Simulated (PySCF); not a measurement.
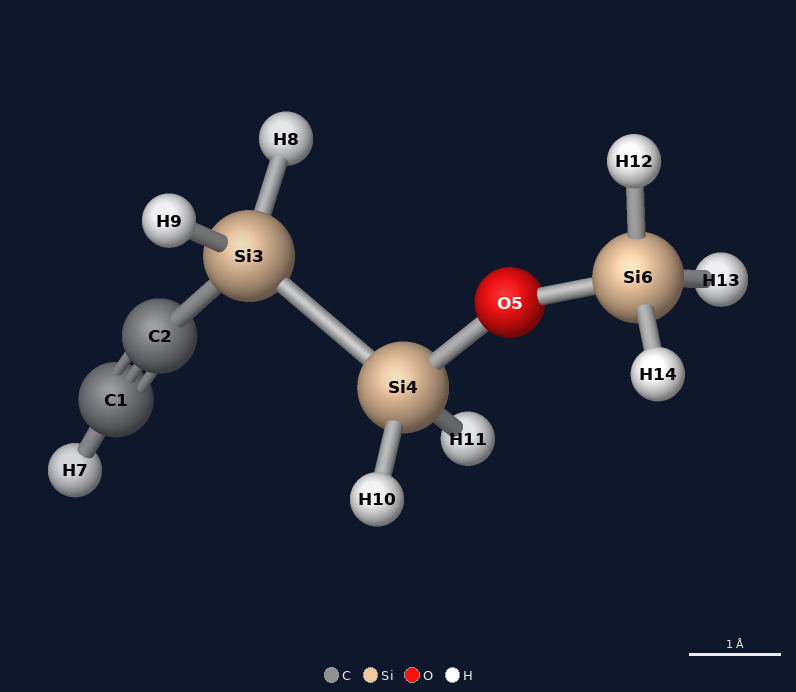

Numbered structure. Geometry: a frame of a GFN2-xTB molecular-dynamics simulation, not a minimum.

Which atoms are bonded, and how long are the bonds?

| bond | length (Å) | order |
| --- | --- | --- |
| C1–C2 | 1.233 | triple |
| C1–H7 | 1.097 | single |
| C2–Si3 | 1.942 | single |
| Si3–Si4 | 2.318 | single |
| Si3–H8 | 1.531 | single |
| Si3–H9 | 1.419 | single |
| Si4–O5 | 1.672 | single |
| Si4–H10 | 1.477 | single |
| Si4–H11 | 1.444 | single |
| O5–Si6 | 1.567 | single |
| Si6–H12 | 1.398 | single |
| Si6–H13 | 1.478 | single |
| Si6–H14 | 1.471 | single |

Cost: the PBE0/pcSseg-1 NMR shielding run behind this (14 atoms in its input) needed 44 s of wall time on one thread (processor not recorded).
